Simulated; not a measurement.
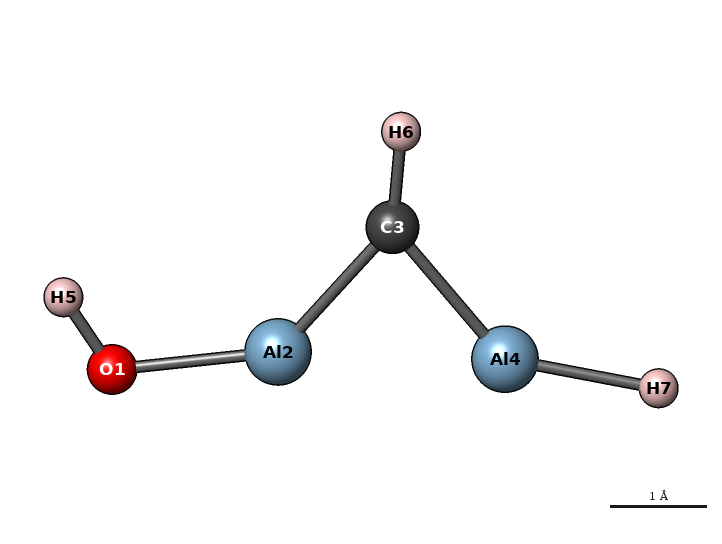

Orthographic view with a scale bar. State: charge −1, singlet. The geometry was computed by an optimisation with PBE0-D4/def2-TZVPD. No frequency run is at hand to confirm it as a minimum.

Reconstruct the coordinates (Å) as seen: x to the right, y up, z towards the viewer, origin at the mean of the atomic positions.

```xyz
7
CH3Al2O
O   -2.42  -0.69  -0.44
Al  -0.69  -0.50  -0.26
C    0.50   0.80   0.38
Al   1.68  -0.58  -0.16
H   -2.93   0.07  -0.13
H    0.59   1.79   0.82
H    3.28  -0.88  -0.21
```

A run of the PBE0-D4/def2-TZVPD calculation behind this (7 atoms in its input) took 36 s (wall time) on 2 threads of Arm Neoverse V2. The host was shared, and the program was a development build.
